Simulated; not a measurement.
# Layer-resolved density of states of Ir(310)

The density of states of Ir(310), projected onto the atoms of each layer (PBE, 16 × 10 k-points in the plane). Symbols along the top name the layers, the dashed line is the Fermi level. The brightest or darkest 1 % of values share one colour.

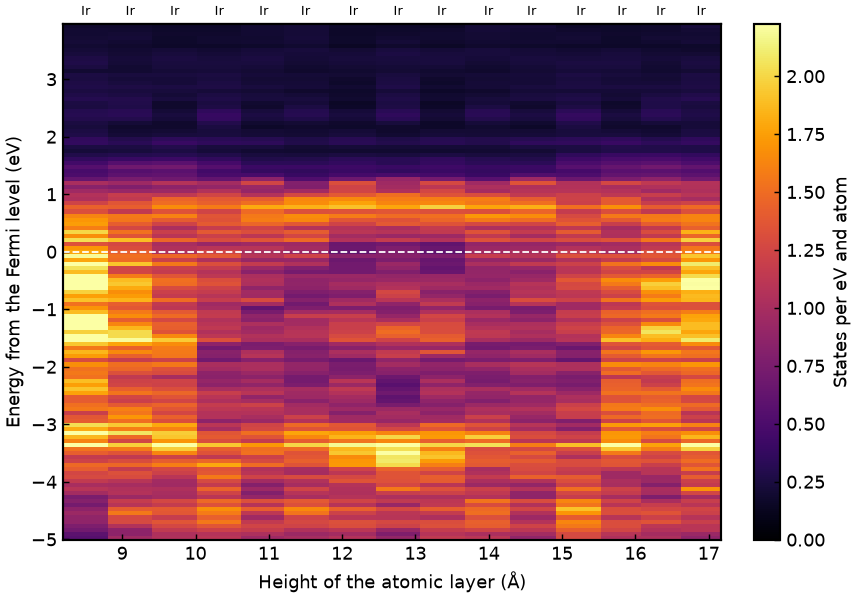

Within 1 eV of the Fermi level the lowest layer holds 1.80 states per eV and atom, the topmost 1.67 and the middle one 1.10. Near the lower face the layers keep the bulk's spacing, near the upper one they are relaxed. Spin–orbit coupling is left out.

Unless a measurement is named, the values are calculated.

Measured cost: 7.7 min on 4 threads of Arm Neoverse V1, shared host (SCF and DOS, PBE, Ir, 15 atoms, k-mesh 16×10×1, cutoff 420 eV).
